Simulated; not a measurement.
# GeOs4: from a guess to a relaxed structure

The task: take a trial cell of GeOs4 to zero force and stress.

Program: an electronic-structure code. Level of theory: DFT PBE, scalar-relativistic, plane waves, PAW. These are calculated values, not measurements.

1 further run of the same task is left out (it didn't finish).

## (1) The system as given

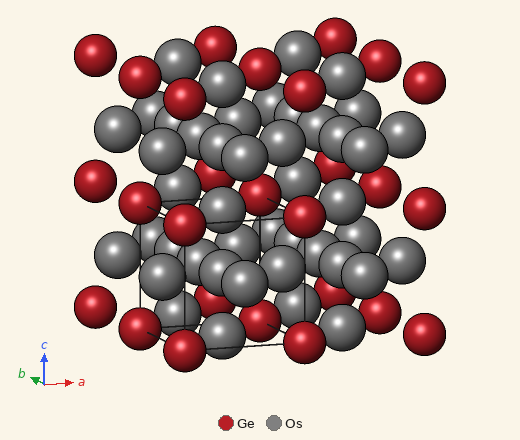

Start, viewed slightly off an axis; germanium red, osmium grey. 2×2×2 cells are drawn. Atoms on the faces are drawn again on the opposite ones.

Structure file:

```xyz
5
Lattice="4.1909 0.0000 0.0000 0.0000 4.1909 0.0000 0.0000 0.0000 4.1909" Properties=species:S:1:pos:R:3 pbc="T T T"
Ge    0.0000    0.0000    0.0000
Os    2.0954    2.0954    2.0954
Os    0.0000    2.0954    2.0954
Os    2.0954    0.0000    2.0954
Os    2.0954    2.0954    0.0000
```

A structure generator made this guess: species swapped into a database cell of Mn4N (Pm-3m, No. 221). Lengths come from tabulated atomic sizes and are only a guess.

## (2) Probe: one point on a coarse mesh

input.yaml reads:

```yaml
crystal:
  lattice:
    - [4.19085284, 0.0, 0.0]
    - [0.0, 4.19085284, 0.0]
    - [0.0, 0.0, 4.19085284]
  atoms:
    - { symbol: Ge, position: [0.0, 0.0, 0.0] }
    - { symbol: Os, position: [0.5, 0.5, 0.5] }
    - { symbol: Os, position: [0.0, 0.5, 0.5] }
    - { symbol: Os, position: [0.5, 0.0, 0.5] }
    - { symbol: Os, position: [0.5, 0.5, 0.0] }
basis:
  ecutwfc: 420
kpoints:
  mp_grid: { grid: [4, 4, 4] }
hamiltonian:
  xc: pbe
scf:
  occupations: { method: gaussian, width: 0.1 }
  lower_state_search: "off"
output:
  forces: true
  stress: true
  eigenvalues: true
```

Run with:

```
dft run input.yaml --threads 1 --pin off --max-ram 2560MiB --backend cpu --events-out ev --progress --plain --runs-dir out
```

The program printed (excerpt; [...] marks lines left out):

```text
Warning: RAYON_NUM_THREADS=1 ignored (pool sized by the plan → 1); use --threads N
[...]
Pseudopotentials: kind: paw
Pseudopotential: Ge, paw, valence charge 14, recommended cutoff 420 eV (normal), Ge.paw
Pseudopotential: Os, paw, valence charge 16, recommended cutoff 420 eV (normal), Os.paw
Functional definition: PBE
[...]
Crystal: 5 atoms, lattice volume = 73.605 Å³
Basis set: ecut = 420 eV, 1419 PW (Γ), exchange–correlation on 60×60×60 points (8 copies of the dense FFT grid, shifted against one another)
Bands: 47, of which v1, the nominal top of the filled ones, is band 39 counted from 1 (38 counted from 0)
Symmetry: 48 space group operations
Space group: Pm-3m (ITA 221), of the structure as read, at distance tolerance 4.2e-5 Å
[...]
SCF converged after 7 iterations
Free energy (F): -49813.418579 eV
[...]
E sigma→0 (E₀):  -49813.407350 eV
Entropy (-TS):   -0.022458 eV (-4.492 meV/atom)
Fermi energy:    22.705597 eV
[...]
--- Forces (eV/Å), atoms counted from 1 ---
  atom   1  Ge    -0.00000000     0.00000000    -0.00000000
  atom   2  Os     0.00000000    -0.00000000     0.00000000
  atom   3  Os     0.00000000    -0.00000000     0.00000000
  atom   4  Os    -0.00000000    -0.00000000    -0.00000000
  atom   5  Os     0.00000000     0.00000000     0.00000000
[...]
--- Stress (GPa, compression-positive) ---
      124.848834       0.000000       0.000000
        0.000000     124.848834       0.000000
        0.000000       0.000000     124.848834
  P = ⅓ Tr σ = 124.8488 GPa (1248.488 kbar)
--- Band table (eV; the first three rows and the last of 10) ---
[...]
```

Wall time 1.8 s (1 thread of Arm Neoverse V2, shared host); peak memory 0.33 GiB.

From the probe: pressure 124.8 GPa, largest force 0.00 eV/Å, gap on this mesh none (metal). A guess like this is first relaxed loosely on the coarse mesh.

## (3) A loose first relaxation

Changes to input.yaml since step 2:

```diff
@@ -24 +24,6 @@
   eigenvalues: true
+relax:
+  adjacent_minimum: "off"
+  f_tol: 0.04
+  max_steps: 70
+  cell: { stress_tol: 0.4 }
```

Run with:

```
dft run input.yaml --threads 1 --pin off --max-ram 2560MiB --backend cpu --events-out ev --progress --plain --runs-dir out
```

The program printed:

```text
Warning: RAYON_NUM_THREADS=1 ignored (pool sized by the plan → 1); use --threads N
Engine: dft, aarch64-unknown-linux-gnu
Pseudopotentials: kind: paw
Pseudopotential: Ge, paw, valence charge 14, recommended cutoff 420 eV (normal), Ge.paw
Pseudopotential: Os, paw, valence charge 16, recommended cutoff 420 eV (normal), Os.paw
Functional definition: PBE
  parameter kappa = 0.804
  parameter beta = 0.06672455060314922
  exchange = pbe_x(kappa = kappa, mu = beta*pi^2/3)
  correlation = pbe_c(beta = beta)
Crystal: 5 atoms, lattice volume = 73.605 Å³
Basis set: ecut = 420 eV, 1419 PW (Γ), exchange–correlation on 60×60×60 points (8 copies of the dense FFT grid, shifted against one another)
Bands: 47, of which v1, the nominal top of the filled ones, is band 39 counted from 1 (38 counted from 0)
Symmetry: 48 space group operations
Space group: Pm-3m (ITA 221), of the structure as read, at distance tolerance 4.2e-5 Å
k-points: 10 of 64
Non-local potential: Ge, projectors of the file, l = 0: 2, l = 1: 2, l = 2: 3, l = 3: 1
Non-local potential: Os, projectors of the file, l = 0: 3, l = 1: 2, l = 2: 2, l = 3: 1
PAW form: soft (Blöchl's): semilocal exchange-correlation on the pseudo side does not see the compensation charge
PAW one-centre angular grid: Ge, 590 points (default); XC on 64 Gauss nodes
PAW one-centre angular grid: Os, 590 points (default); XC on 64 Gauss nodes
Initial density: superposition of atomic densities (neutral atoms: chi_scale 0, normalization atom), corrected by the library's trained network
Initial wavefunctions: pseudopotential atomic-orbital guess
Functional: x = pbe(κ = 0.804, μ = 0.2195149727645171), c = pbe(β = 0.06672455060314922)
SCF iter   1: F=—  HF=-49813.467287 eV  |F-HF|=—  |Δ(HF+E_count)|=         —  Δρ=1.71e-2  dr2=1.42e-1  ethr=1.77e-3  ⟨swp⟩=5.5  Hψ=1642  notcnv=0
preconditioner: auto → Resta (q_TF=auto, 2.755 Å⁻¹)  ε∞=7.5  [insulator: Δε(μ)=0.204 eV  Ē_g=11.531 eV  σ=0.100 eV  W_gap=0.65  n_scr=26 (ndim 8)  ℏωp=29.4 eV  f_vac=0.000  D(μ)=4.65/eV (n_scr^D=56)  ε∞_Penn≈7.5]
SCF iter   2: F=—  HF=-49813.429617 eV  |F-HF|=—  |Δ(HF+E_count)|=   3.77e-2  Δρ=8.12e-3  dr2=3.52e-2  ethr=1.83e-4  ⟨swp⟩=1.0  Hψ=550  notcnv=0
SCF iter   3: F=—  HF=-49813.418734 eV  |F-HF|=—  |Δ(HF+E_count)|=   1.09e-2  Δρ=1.20e-3  dr2=1.31e-3  ethr=4.51e-5  ⟨swp⟩=2.4  Hψ=658  notcnv=0
SCF iter   4: F=—  HF=-49813.418629 eV  |F-HF|=—  |Δ(HF+E_count)|=   1.05e-4  Δρ=3.29e-4  dr2=6.41e-5  ethr=1.68e-6  ⟨swp⟩=2.0  Hψ=667  notcnv=0
SCF iter   5: F=—  HF=-49813.418581 eV  |F-HF|=—  |Δ(HF+E_count)|=   4.77e-5  Δρ=1.31e-4  dr2=8.42e-6  ethr=8.22e-8  ⟨swp⟩=2.0  Hψ=667  notcnv=0
SCF iter   6: F=—  HF=-49813.418579 eV  |F-HF|=—  |Δ(HF+E_count)|=   2.68e-6  Δρ=3.77e-5  dr2=7.70e-7  ethr=1.08e-8  ⟨swp⟩=2.1  Hψ=648  notcnv=0
SCF iter   7: F=-49813.418579 eV  HF=-49813.418579 eV  |F-HF|=1.86e-9  |Δ(HF+E_count)|=   1.84e-7  Δρ=6.11e-6  dr2=2.64e-8  ethr=1.28e-10  ⟨swp⟩=7.8  Hψ=1772  notcnv=0
SCF 1 converged in 7 iterations: F = -49813.418579 eV  dr2 = 2.64e-8
relax step   1: F+E_penalty+E_count = -49813.41857896 eV  Δ(F+E_penalty+E_count) = +0.000e0 eV  max|allowed force component| = 5.222e-29 eV/Å  Δτ_max = 0.0000 Å  P = +124.849 GPa  Ω = 73.605 Å³  (7 SCF iters, dr2 threshold 1.00e-7 eV, accepted)
Crystal: 5 atoms, lattice volume = 84.903 Å³
Basis set: ecut = 420 eV, 1647 PW (Γ), exchange–correlation on 60×60×60 points (8 copies of the dense FFT grid, shifted against one another)
Initial density: handed on by an earlier stage of this run
Initial wavefunctions: those handed on with the density
iter 1 solved again at ethr=5.00e-4 eV; its pass at ethr=3.10e-3 eV (dr2=3.90e-1 eV) is discarded
SCF iter   1: F=—  HF=-49819.500394 eV  |F-HF|=—  |Δ(HF+E_count)|=         —  Δρ=1.38e-2  dr2=3.87e-1  ethr=5.00e-4  ⟨swp⟩=1.0  Hψ=1952  notcnv=0
preconditioner: auto → Kerker (q_TF=auto, 2.690 Å⁻¹)  [metal: Δε(μ)=0.083 eV  Ē_g=10.687 eV  σ=0.100 eV  W_gap=0.42  n_scr=26 (ndim 8)  ℏωp=27.3 eV  f_vac=0.000  D(μ)=3.82/eV (n_scr^D=26)]
SCF iter   2: F=—  HF=-49819.457027 eV  |F-HF|=—  |Δ(HF+E_count)|=   4.34e-2  Δρ=7.91e-3  dr2=1.49e-1  ethr=4.96e-4  ⟨swp⟩=1.0  Hψ=470  notcnv=0
SCF iter   3: F=—  HF=-49819.426920 eV  |F-HF|=—  |Δ(HF+E_count)|=   3.01e-2  Δρ=1.72e-3  dr2=5.52e-3  ethr=1.91e-4  ⟨swp⟩=2.0  Hψ=678  notcnv=0
SCF iter   4: F=—  HF=-49819.426091 eV  |F-HF|=—  |Δ(HF+E_count)|=   8.29e-4  Δρ=7.34e-4  dr2=4.36e-4  ethr=7.08e-6  ⟨swp⟩=2.0  Hψ=758  notcnv=0  defer=1
SCF iter   5: F=—  HF=-49819.425455 eV  |F-HF|=—  |Δ(HF+E_count)|=   6.36e-4  Δρ=2.63e-4  dr2=7.10e-5  ethr=5.59e-7  ⟨swp⟩=2.0  Hψ=681  notcnv=0  defer=1
SCF iter   6: F=—  HF=-49819.425436 eV  |F-HF|=—  |Δ(HF+E_count)|=   1.97e-5  Δρ=6.94e-5  dr2=4.47e-6  ethr=9.10e-8  ⟨swp⟩=2.0  Hψ=542  notcnv=0  defer=1
SCF iter   7: F=-49819.425435 eV  HF=-49819.425435 eV  |F-HF|=2.58e-8  |Δ(HF+E_count)|=   2.39e-7  Δρ=1.34e-5  dr2=1.18e-7  ethr=6.41e-10  ⟨swp⟩=7.6  Hψ=1828  notcnv=0
SCF 2 converged in 7 iterations: F = -49819.425435 eV  dr2 = 1.18e-7
relax step   2: F+E_penalty+E_count = -49819.42543546 eV  Δ(F+E_penalty+E_count) = -6.007e0 eV  max|allowed force component| = 1.415e-29 eV/Å  Δτ_max = 0.0000 Å  P = +53.319 GPa  Ω = 84.903 Å³  energy of the carried Pulay correction = -6.117e-3 eV  (7 SCF iters, dr2 threshold 5.00e-7 eV, accepted)
Crystal: 5 atoms, lattice volume = 95.829 Å³
Basis set: ecut = 420 eV, 1863 PW (Γ), exchange–correlation on 60×60×60 points (8 copies of the dense FFT grid, shifted against one another)
iter 1 solved again at ethr=2.59e-4 eV; its pass at ethr=3.10e-3 eV (dr2=2.02e-1 eV) is discarded
SCF iter   1: F=—  HF=-49821.692297 eV  |F-HF|=—  |Δ(HF+E_count)|=         —  Δρ=9.24e-3  dr2=1.99e-1  ethr=2.59e-4  ⟨swp⟩=1.0  Hψ=1967  notcnv=0
preconditioner: auto → Kerker (q_TF=auto, 2.636 Å⁻¹)  [metal: Δε(μ)=0.044 eV  Ē_g=9.950 eV  σ=0.100 eV  W_gap=0.24  n_scr=26 (ndim 8)  ℏωp=25.7 eV  f_vac=0.000  D(μ)=5.58/eV (n_scr^D=56)]
SCF iter   2: F=—  HF=-49821.672427 eV  |F-HF|=—  |Δ(HF+E_count)|=   1.99e-2  Δρ=5.16e-3  dr2=7.25e-2  ethr=2.56e-4  ⟨swp⟩=1.0  Hψ=470  notcnv=0
SCF iter   3: F=—  HF=-49821.659917 eV  |F-HF|=—  |Δ(HF+E_count)|=   1.25e-2  Δρ=1.10e-3  dr2=2.22e-3  ethr=9.29e-5  ⟨swp⟩=2.2  Hψ=613  notcnv=0
SCF iter   4: F=—  HF=-49821.659676 eV  |F-HF|=—  |Δ(HF+E_count)|=   2.41e-4  Δρ=5.00e-4  dr2=2.27e-4  ethr=2.85e-6  ⟨swp⟩=2.2  Hψ=765  notcnv=0
SCF iter   5: F=—  HF=-49821.659376 eV  |F-HF|=—  |Δ(HF+E_count)|=   3.00e-4  Δρ=1.88e-4  dr2=4.31e-5  ethr=2.91e-7  ⟨swp⟩=2.0  Hψ=689  notcnv=0
SCF iter   6: F=—  HF=-49821.659503 eV  |F-HF|=—  |Δ(HF+E_count)|=   1.27e-4  Δρ=5.25e-5  dr2=2.60e-6  ethr=5.52e-8  ⟨swp⟩=2.0  Hψ=672  notcnv=0
SCF iter   7: F=-49821.659503 eV  HF=-49821.659503 eV  |F-HF|=2.64e-8  |Δ(HF+E_count)|=   2.16e-7  Δρ=1.12e-5  dr2=1.24e-7  ethr=6.41e-10  ⟨swp⟩=6.8  Hψ=1919  notcnv=0
SCF 3 converged in 7 iterations: F = -49821.659503 eV  dr2 = 1.24e-7
relax step   3: F+E_penalty+E_count = -49821.65950261 eV  Δ(F+E_penalty+E_count) = -2.234e0 eV  max|allowed force component| = 1.109e-28 eV/Å  Δτ_max = 0.0000 Å  P = +15.978 GPa  Ω = 95.829 Å³  energy of the carried Pulay correction = -1.126e-2 eV  (7 SCF iters, dr2 threshold 5.00e-7 eV, accepted)
[... 11 lines left out ...]
relax step   4: F+E_penalty+E_count = -49821.98652452 eV  Δ(F+E_penalty+E_count) = -3.270e-1 eV  max|allowed force component| = 2.377e-29 eV/Å  Δτ_max = 0.0000 Å  P = +3.451 GPa  Ω = 101.404 Å³  energy of the carried Pulay correction = -1.365e-2 eV  (6 SCF iters, dr2 threshold 5.00e-7 eV, accepted)
[... 11 lines left out ...]
relax step   5: F+E_penalty+E_count = -49822.00476332 eV  Δ(F+E_penalty+E_count) = -1.824e-2 eV  max|allowed force component| = 7.636e-29 eV/Å  Δτ_max = 0.0000 Å  P = -0.135 GPa  Ω = 103.264 Å³  energy of the carried Pulay correction = -1.441e-2 eV  (6 SCF iters, dr2 threshold 5.00e-7 eV, accepted)
[... 13 lines left out ...]
relax step   6: F+E_penalty+E_count = -49822.10752087 eV  Δ(F+E_penalty+E_count) = -1.028e-1 eV  max|allowed force component| = 6.395e-29 eV/Å  Δτ_max = 0.0000 Å  P = +1.957 GPa  Ω = 103.264 Å³  stress off target by 1.96e0 GPa  SCF on the basis re-selected at this cell (its energy is not comparable with the rows above)  (8 SCF iters)
[... 13 lines left out ...]
relax step   7: F+E_penalty+E_count = -49822.11449189 eV  Δ(F+E_penalty+E_count) = -6.971e-3 eV  max|allowed force component| = 4.344e-29 eV/Å  Δτ_max = 0.0000 Å  P = +0.268 GPa  Ω = 104.325 Å³  energy of the carried Pulay correction = -3.488e-4 eV  (6 SCF iters, dr2 threshold 5.00e-7 eV, accepted)
iter 1 solved again at ethr=2.14e-7 eV; its pass at ethr=3.10e-3 eV (dr2=1.67e-4 eV) is discarded
SCF iter   1: F=—  HF=-49822.114612 eV  |F-HF|=—  |Δ(HF+E_count)|=         —  Δρ=2.57e-4  dr2=1.58e-6  ethr=2.14e-7  ⟨swp⟩=3.0  Hψ=2617  notcnv=0
preconditioner: auto → Kerker (q_TF=auto, 2.599 Å⁻¹)  [metal: Δε(μ)=0.025 eV  Ē_g=9.476 eV  σ=0.100 eV  W_gap=0.14  n_scr=26 (ndim 8)  ℏωp=24.7 eV  f_vac=0.000  D(μ)=6.58/eV (n_scr^D=80)]
SCF iter   2: F=—  HF=-49822.114874 eV  |F-HF|=—  |Δ(HF+E_count)|=   2.63e-4  Δρ=1.31e-4  dr2=4.16e-7  ethr=2.03e-9  ⟨swp⟩=2.1  Hψ=681  notcnv=0
SCF iter   3: F=—  HF=-49822.114978 eV  |F-HF|=—  |Δ(HF+E_count)|=   1.04e-4  Δρ=5.84e-6  dr2=3.75e-9  ethr=5.33e-10  ⟨swp⟩=2.0  Hψ=545  notcnv=0
iter 4 did not close the SCF: its close was put off for the readings that it lacked (scf_convergence_deferred on its scf_iter line)
SCF iter   4: F=-49822.114978 eV  HF=-49822.114978 eV  |F-HF|=4.22e-10  |Δ(HF+E_count)|=   1.59e-7  Δρ=8.58e-7  dr2=7.10e-10  ethr=4.81e-12  ⟨swp⟩=2.0  Hψ=768  notcnv=0
iter 5 did not close the SCF: its close was put off for the readings that it lacked (scf_convergence_deferred on its scf_iter line)
SCF iter   5: F=-49822.114978 eV  HF=-49822.114978 eV  |F-HF|=3.64e-11  |Δ(HF+E_count)|=  5.38e-10  Δρ=3.30e-7  dr2=1.68e-10  ethr=1.00e-12  ⟨swp⟩=2.4  Hψ=633  notcnv=0
SCF iter   6: F=-49822.114978 eV  HF=-49822.114978 eV  |F-HF|=1.46e-11  |Δ(HF+E_count)|=  5.09e-11  Δρ=1.12e-7  dr2=1.57e-11  ethr=1.00e-12  ⟨swp⟩=1.9  Hψ=1047  notcnv=0
SCF 8 converged in 6 iterations: F = -49822.114978 eV  dr2 = 1.57e-11
relax step   8: F+E_penalty+E_count = -49822.11497782 eV  Δ(F+E_penalty+E_count) = -4.859e-4 eV  max|allowed force component| = 1.023e-29 eV/Å  Δτ_max = 0.0000 Å  P = +0.256 GPa  Ω = 104.325 Å³  stress off target by 2.56e-1 GPa  SCF on the basis re-selected at this cell (its energy is not comparable with the rows above)  (6 SCF iters)
basis re-selected at this cell: Δ(F+E_penalty+E_count) = -4.859e-4 eV, ΔP = -0.012 GPa vs the last step (what re-selecting the basis moved, of the pressure what is left beyond the Pulay correction that the steps carried, after the strain that the cell walked since its last selection, with what the two solves' SCF thresholds leave and, on support functions, any second-order correction that the steps lacked; it is no measure of the basis error at this ecutwfc). This SCF's stress stands 2.56e-1 GPa from its target on what of the cell is left free (relax.cell.stress_tol is 4.00e-1 GPa) and its largest allowed force component is 1.02e-29 eV/Å (relax.f_tol is 4.00e-2 eV/Å): within both
SCF converged after 6 iterations
Free energy (F): -49822.114978 eV
Harris-Foulkes:  -49822.114978 eV  (|F-HF|=1.46e-11)
Internal energy: -49822.082068 eV  (E = F + TS)
E sigma→0 (E₀):  -49822.098523 eV
Entropy (-TS):   -0.032909 eV (-6.582 meV/atom)
Fermi energy:    14.410466 eV
--- Per-component energies (eV) ---
  E_band       = -1013.920767
  E_kinetic    = 2354.753994
  E_local      = -8062.477716  (includes V_loc(G=0)·N_el)
  E_nonlocal   = 408.701935
  E_hartree    = 3307.415319
  E_xc         = -1132.768214
  E_vxc        = -1187.232320  (∫ρ·V_xc dr)
  E_paw        = -38062.961253  (= ΣΔE_a)
  E_vpaw       = -1142.497525  (= ΣTr[D̂ρ^β])
  E_aug_tail   = 0.000010  (compensation charges beyond the density's cutoff)
  E_ewald      = -8634.746145
  E_smearing   = -0.032909  (= −TS)
  E_closure    = 0.000000  (closes the sum)
  Σ components = -49822.114978   (vs F -49822.114978, Δ=0.00e0)
--- Forces (eV/Å), atoms counted from 1 ---
  atom   1  Ge    -0.00000000     0.00000000     0.00000000
  atom   2  Os     0.00000000     0.00000000     0.00000000
  atom   3  Os    -0.00000000     0.00000000    -0.00000000
  atom   4  Os     0.00000000     0.00000000    -0.00000000
  atom   5  Os    -0.00000000     0.00000000     0.00000000
  max |Σ_I F_I| component: 1.85e-29 eV/Å
--- Stress (GPa, compression-positive) ---
        0.255679       0.000000       0.000000
        0.000000       0.255679      -0.000000
        0.000000      -0.000000       0.255679
  P = ⅓ Tr σ = 0.2557 GPa (2.557 kbar)
--- Band table (eV; the first three rows and the last of 10) ---
  k-point 0: bands = ["-72.3428", "-71.3190", "-71.3190", "-71.2966", "-32.5991", "-32.5991", "-32.5991", "-30.5910", "-30.5910", "-30.5910", "-30.5506", "-30.5506", "-30.5506", "-30.4340", "-30.4340", "-30.4340", "-10.0820", "-10.0820", "-10.0817", "-10.0817", "-10.0817", "5.2636", "7.6607", "7.6843", "7.6843", "8.3288", "8.3288", "8.3288", "11.8262", "11.8262", "13.4805", "13.7372", "13.7372", "13.7372", "13.8255", "13.8255", "13.8255", "14.7722", "14.7722", "14.7722", "15.1884", "16.4797", "16.4797", "17.0111", "17.0111", "17.0111", "18.9954"]
  k-point 1: bands = ["-72.3387", "-71.3198", "-71.3190", "-71.3005", "-32.5966", "-32.5966", "-32.3485", "-30.7958", "-30.5841", "-30.5841", "-30.5526", "-30.5526", "-30.5509", "-30.5274", "-30.4427", "-30.4427", "-10.0819", "-10.0816", "-10.0816", "-10.0816", "-10.0816", "5.7014", "7.4616", "7.7068", "8.3653", "8.7072", "8.7072", "8.7616", "11.1035", "12.2039", "12.7991", "12.7991", "12.8319", "13.6124", "13.6500", "13.6500", "14.3151", "14.7586", "14.7729", "15.6483", "15.6483", "16.3307", "16.3949", "16.4175", "16.4175", "17.0141", "18.1120"]
  k-point 2: bands = ["-72.3346", "-71.3209", "-71.3190", "-71.3040", "-32.5942", "-32.5942", "-31.9251", "-31.2543", "-30.5745", "-30.5745", "-30.5566", "-30.5566", "-30.5511", "-30.5397", "-30.4519", "-30.4519", "-10.0818", "-10.0816", "-10.0816", "-10.0816", "-10.0812", "6.5529", "6.8010", "7.7289", "8.4029", "9.2245", "9.2245", "10.1728", "11.6738", "12.1750", "12.2027", "12.2027", "12.8811", "13.0290", "13.0290", "13.4893", "13.7104", "13.9659", "14.1225", "14.7737", "16.1494", "16.1494", "16.2356", "17.0173", "17.0492", "17.0492", "18.1119"]
  k-point 9: bands = ["-72.3177", "-71.3209", "-71.3209", "-71.3209", "-31.9068", "-31.9068", "-31.9068", "-31.2995", "-31.2314", "-31.2314", "-30.5900", "-30.5900", "-30.5900", "-30.5238", "-30.5238", "-30.5238", "-10.0820", "-10.0820", "-10.0820", "-10.0809", "-10.0809", "6.9102", "10.1402", "10.1402", "10.1402", "10.6645", "10.6645", "10.6645", "11.7011", "11.8069", "11.8069", "12.5080", "12.5080", "12.5080", "12.8921", "12.8921", "12.8921", "13.8281", "14.0294", "14.0294", "14.0294", "14.2694", "14.2694", "14.8305", "14.8305", "14.8305", "16.2136"]
--- Relaxed structure (6 steps of the walk, 6 accepted, 2 SCFs on fresh bases) ---
  F+E_penalty+E_count = -49822.11497782 eV   max|allowed force component| = 1.023e-29 eV/Å   (the final SCF, on the basis selected at the relaxed cell)
  cell:  # Å, volume = 104.3253 Å³
    - [4.707566996489718, -3.27357936120195e-33, -3.5308715647099315e-33]
    - [-1.2192540871888986e-33, 4.707566996489719, 0.0]
    - [-3.0172902462066694e-33, 0.0, 4.707566996489718]
  atoms:
    - { symbol: Ge, position: [-9.753589174126025e-37, -2.991898519643845e-38, 1.5557872303471571e-37] }
    - { symbol: Os, position: [0.5, 0.5, 0.5] }
    - { symbol: Os, position: [-7.778936141837128e-38, 0.5, 0.5] }
    - { symbol: Os, position: [0.5, 3.889468078707214e-37, 0.5] }
    - { symbol: Os, position: [0.5, 0.5, -2.393518817348733e-38] }
```

It took 17 s on 1 thread of Arm Neoverse V2, shared host; peak memory 0.37 GiB.

Step by step:

| step | energy from step 1 (eV/cell) | largest force component (eV/Å) | pressure (GPa) | volume (Å³) |
| --- | --- | --- | --- | --- |
| 1 | 0.0000 | 0.0000 | 124.85 | 73.60 |
| 2 | -6.0069 | 0.0000 | 53.32 | 84.90 |
| 3 | -8.2409 | 0.0000 | 15.98 | 95.83 |
| 4 | -8.5679 | 0.0000 | 3.45 | 101.40 |
| 5 | -8.5862 | 0.0000 | -0.14 | 103.26 |
| 6 | -8.6889 | 0.0000 | 1.96 | 103.26 |
| 7 | -8.6959 | 0.0000 | 0.27 | 104.33 |
| 8 | -8.6964 | 0.0000 | 0.26 | 104.33 |

Step 1 is the start. Steps 6, 8 each repeat the geometry before them on a plane-wave basis chosen anew, so the energy can jump there without any move.

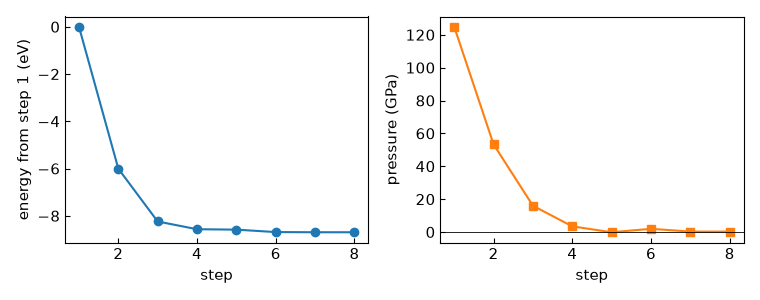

Energy and pressure along the relaxation.

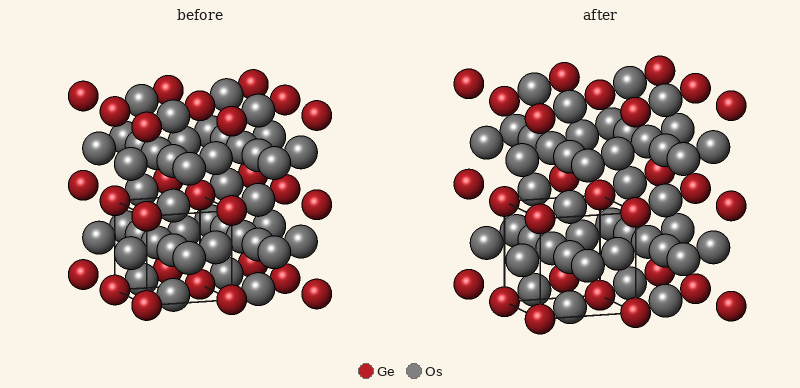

The structure before (left) and after (right) the relaxation, drawn at the same scale.

|  | before | after | change |
| --- | --- | --- | --- |
| a (Å) | 4.191 | 4.708 | +12.3 % |
| b (Å) | 4.191 | 4.708 | +12.3 % |
| c (Å) | 4.191 | 4.708 | +12.3 % |
| volume (Å³/atom) | 14.72 | 20.87 | +41.7 % |
| shortest distance (Å) | 2.095 | 2.354 | +12.3 % |
| space group (0.01 Å) | Pm-3m | Pm-3m | same |

The run keeps the 48 symmetry operations of the start, so it could not have lowered the symmetry.

[end of part 1 of 2]
